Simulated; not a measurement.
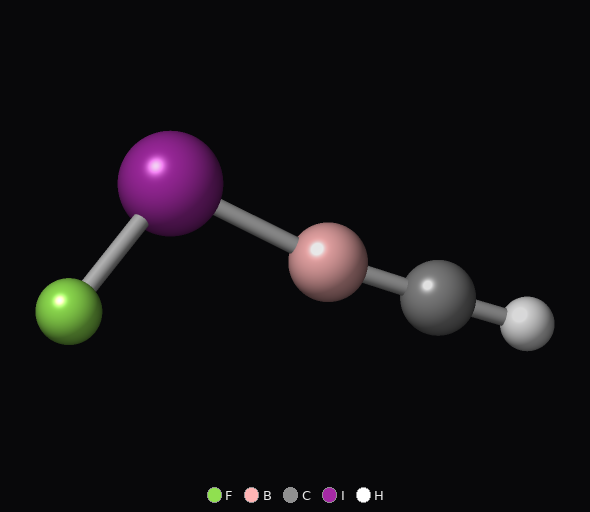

The geometry was computed by an optimisation with PBE0-D4/def2-TZVP. No frequency run is at hand to confirm it as a minimum. Level of theory: RKS PBE0-D4/def2-TZVPP, core potentials on I.

Q: Give the HOMO–LUMO gap at this level.

A: 2.48 eV.

Q: Give the HOMO energy (Kohn–Sham orbital) at this level.

A: −6.79 eV.

Timing: the PBE0-D4/def2-TZVPP run behind this (5 atoms in its input) took 2.2 s of wall time on 2 threads of Arm Neoverse V1. The host was shared with other jobs. The program was a development build.
